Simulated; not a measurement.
# Cl on Mo(110): the work function

The potential energy of an electron, averaged over planes parallel to the surface, for a clean slab of Mo(110) and one with Cl on its upper face (PBE). Zero is each slab's Fermi level.

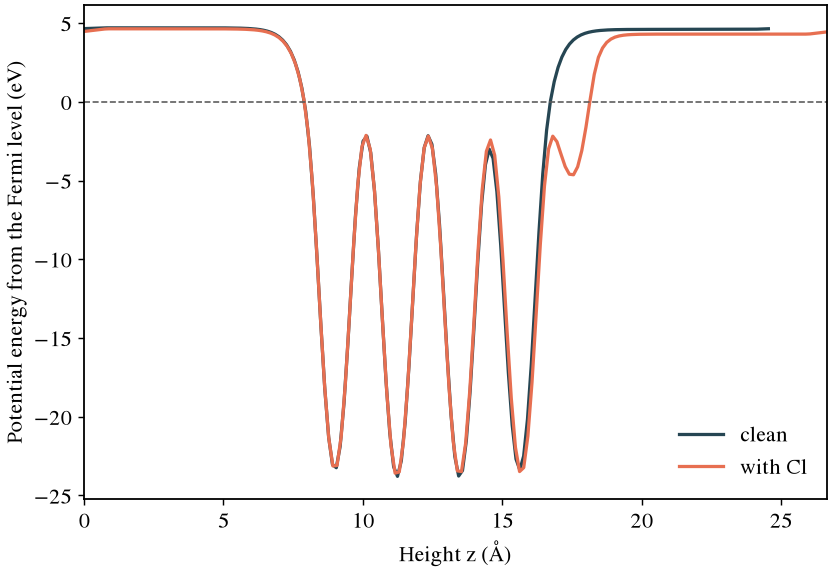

There is one Cl atom to 14.0 Å² of surface. Cl lowers the work function of the covered face from 4.60 to 4.30 eV; the bare lower face of the same slab stays at 4.63 eV. A drop means that the layer carries a dipole with its positive end outwards, of 0.02 e Å for each adsorbate. The slopes at the cell's edges are the counter-step of the dipole correction.

Unless a measurement is named, the values are calculated.

What the underlying runs cost (PBE, cutoff 420 eV), all on 4 threads of Arm Neoverse V1, shared host:

| run | formula | atoms | k-mesh | wall time |
| --- | --- | --- | --- | --- |
| relaxation of atoms | Mo | 4 | 12×12×1 | 26 s |
| relaxation of atoms and DOS | Mo8Cl | 18 | 6×6×1 | 7.2 min |
